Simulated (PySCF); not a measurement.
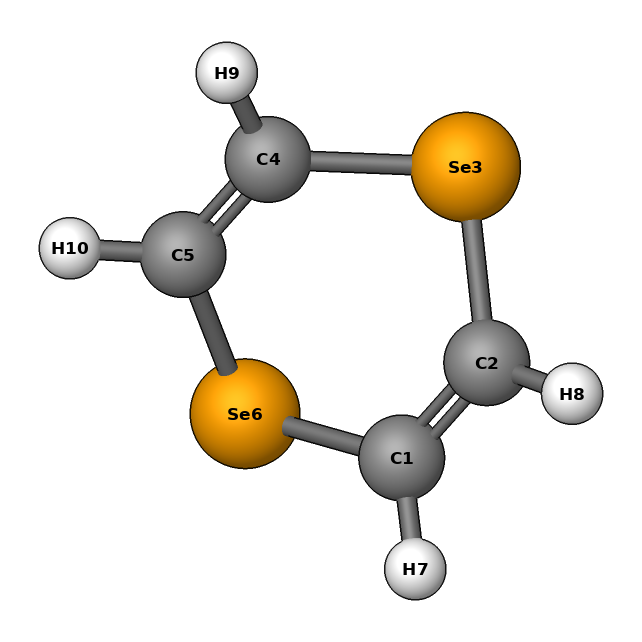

The questions are on ESP-fitted charges. Computed geometry: PBE0-D3(BJ)/def2-SVP optimisation. No frequency run is at hand to confirm it as a minimum. Method: PBE0/pcSseg-1, gas phase (PySCF 2.14.0).

Which atom carries the highest charge (most positive or least negative)?

Answer. H7, H8, H9, H10 (0.19 e).

And the lowest?

Answer. C1, C2, C4, C5 (−0.21 to −0.20 e).

List the ESP-fitted charges.

| atom | value (e) |
| --- | --- |
| C1 | −0.21 |
| C2 | −0.20 |
| Se3 | 0.02 |
| C4 | −0.20 |
| C5 | −0.21 |
| Se6 | 0.03 |
| H7 | 0.19 |
| H8 | 0.19 |
| H9 | 0.19 |
| H10 | 0.19 |

Time and hardware: the PBE0/pcSseg-1 NMR shielding run behind this (10 atoms in its input) took 26 s on one thread (processor not recorded).
